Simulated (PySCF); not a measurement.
## Single-point calculation of GeH₂S

GeH₂S, computed with RPA/STO-3G, RHF (PySCF 2.14.0).

The geometry comes from this level: PBE0-D4/def2-TZVP.

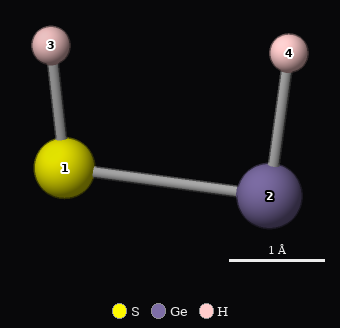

The structure (ball-and-stick view, seen at a tilt; atoms are numbered from 1 in the order of the input). Sticks mark near contacts.

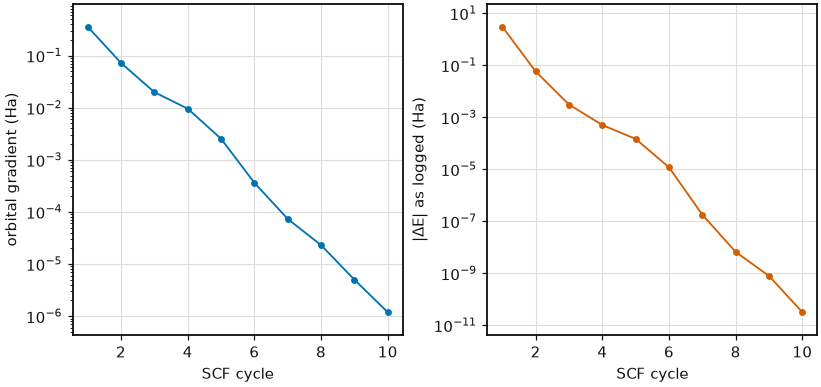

Convergence of the self-consistent field: orbital gradient and size of the energy change against the SCF cycle. The residual falls at every step.

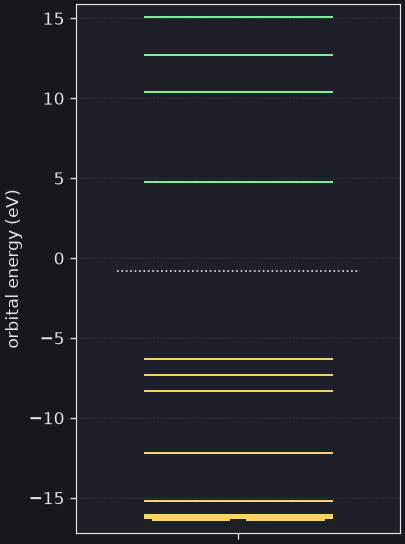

Orbital energies near the frontier (SCF reference); the dotted line parts filled from empty levels, and levels within 0.02 eV of each other stand side by side. Highest filled −6.33 eV, lowest empty 4.75 eV, 11.08 eV apart.

These pictures come from the run below.

## The input (run.py)
```python
from pyscf import gto, scf
from pyscf.gw.rpa import RPA

system = gto.Mole()
system.atom = 'geometry.xyz'
system.spin = 0
system.verbose = 4
system.max_memory = 1860
system.basis = 'sto-3g'
system.build()

calc0 = scf.RHF(system)
calc0.conv_tol = 1e-10
calc0.kernel()
if not calc0.converged:
    calc0 = calc0.newton().run(calc0.mo_coeff, calc0.mo_occ)

rpa = RPA(calc0, frozen=14)
rpa.kernel()
e_exx = calc0.e_tot
etot = e_exx + rpa.e_corr
print('E = %.10f Eh' % etot)
```

## File geometry.xyz
```
4

S     -0.443300    -1.201800     0.271700
Ge    -0.841700     0.737900    -0.743600
H      0.779200    -0.962100     0.771200
H      0.561200     1.365900    -0.319400
```

Run as:
```bash
OMP_NUM_THREADS=1 python run.py
```

## What the program printed
```
PySCF version 2.14.0

[INPUT] num. atoms = 4
[INPUT] num. electrons = 50
[INPUT] charge = 0
[INPUT] spin (= nelec alpha-beta = 2S) = 0
[INPUT] symmetry False subgroup None
[INPUT] Mole.unit = angstrom
[INPUT] Symbol           X                Y                Z      unit          X                Y                Z       unit  Magmom
[INPUT]  1 S     -0.443300000000  -1.201800000000   0.271700000000 AA   -0.837715591020  -2.271072856502   0.513438588044 Bohr   0.0
[INPUT]  2 Ge    -0.841700000000   0.737900000000  -0.743600000000 AA   -1.590582479046   1.394428907317  -1.405200346227 Bohr   0.0
[INPUT]  3 H      0.779200000000  -0.962100000000   0.771200000000 AA    1.472474596261  -1.818105504444   1.457356787265 Bohr   0.0
[INPUT]  4 H      0.561200000000   1.365900000000  -0.319400000000 AA    1.060514301106   2.581176913543  -0.603578524186 Bohr   0.0

nuclear repulsion = 147.947927620627
number of shells = 15
number of NR pGTOs = 87
number of NR cGTOs = 29
basis = sto-3g
ecp = {}

******** <class 'pyscf.scf.hf.RHF'> ********
method = RHF
initial guess = minao
damping factor = 0
level_shift factor = 0
DIIS = <class 'pyscf.scf.diis.CDIIS'>
diis_start_cycle = 1
diis_space = 8
diis_damp = 0
SCF conv_tol = 1e-10
SCF conv_tol_grad = None
SCF max_cycles = 50
direct_scf = True
direct_scf_tol = 1e-13
Set gradient conv threshold to 1e-05
Initial guess from minao.
init E= -2442.94673739522
  HOMO = -0.434269201260511  LUMO = -0.233818918931165  gap/eV = 5.45453
cycle= 1 E= -2445.9893887663  delta_E= -3.04  |g|= 0.359  |ddm|= 2.44
  HOMO = -0.176196897497029  LUMO = 0.219372424994423  gap/eV = 10.76399
cycle= 2 E= -2446.04722903114  delta_E= -0.0578  |g|= 0.0724  |ddm|= 0.754
  HOMO = -0.233290615223954  LUMO = 0.172154228207325  gap/eV = 11.03272
cycle= 3 E= -2446.05031913684  delta_E= -0.00309  |g|= 0.0199  |ddm|= 0.18
  HOMO = -0.232076310578835  LUMO = 0.17448725726416  gap/eV = 11.06316
cycle= 4 E= -2446.05082269108  delta_E= -0.000504  |g|= 0.00959  |ddm|= 0.0687
  HOMO = -0.232846958504902  LUMO = 0.174396649065477  gap/eV = 11.08166
cycle= 5 E= -2446.05096941718  delta_E= -0.000147  |g|= 0.00254  |ddm|= 0.0492
  HOMO = -0.232750841640407  LUMO = 0.174581617593216  gap/eV = 11.08408
cycle= 6 E= -2446.05098132201  delta_E= -1.19e-05  |g|= 0.000363  |ddm|= 0.0165
  HOMO = -0.232727238887678  LUMO = 0.174630599664431  gap/eV = 11.08477
cycle= 7 E= -2446.05098150131  delta_E= -1.79e-07  |g|= 7.35e-05  |ddm|= 0.00183
  HOMO = -0.232729070499016  LUMO = 0.174622042522476  gap/eV = 11.08459
cycle= 8 E= -2446.05098150794  delta_E= -6.63e-09  |g|= 2.31e-05  |ddm|= 0.000278
  HOMO = -0.232730442488713  LUMO = 0.174623170955246  gap/eV = 11.08466
cycle= 9 E= -2446.05098150873  delta_E= -7.9e-10  |g|= 5.01e-06  |ddm|= 9.71e-05
  HOMO = -0.232729820644465  LUMO = 0.174622838602854  gap/eV = 11.08463
cycle= 10 E= -2446.05098150876  delta_E= -3.18e-11  |g|= 1.19e-06  |ddm|= 2.04e-05
  HOMO = -0.232729824478801  LUMO = 0.174622922723317  gap/eV = 11.08463
Extra cycle  E= -2446.05098150876  delta_E= 5e-12  |g|= 5.78e-07  |ddm|= 2.75e-06
converged SCF energy = -2446.05098150876

******** <class 'pyscf.gw.rpa.RPA'> ********
method = RPA
nocc = 11  nmo = 15
frozen orbitals = 14
mem_avail = 1734.45  mem_blk = 0.01  auxlen = 217

******** <class 'pyscf.df.df.DF'> ********
auxbasis = auxmol.basis = {'H': 'def2-svp-ri', 'Ge': 'def2-svp-ri', 'S': 'def2-svp-ri'}
Lowest orbital energy difference:  4.0735e-01
E(RPA) = -2447.60049998791  E_corr = -0.0804020706337618  E_hf = -2447.52009791727
E = -2446.1313835794 Eh
```

## Key numbers

- outcome: converged
- total energy: −2446.131384 hartree
- SCF energy: −2446.050982 hartree
- correlation energy: −0.080402 hartree
- basis functions: 29
- HOMO of the SCF reference: −6.33 eV
- LUMO of the SCF reference: 4.75 eV
- hardware: 1 thread of Arm Neoverse V1, 24 GiB of memory available, shared host
- wall time: 0.91 s
- peak memory: 0.12 GiB
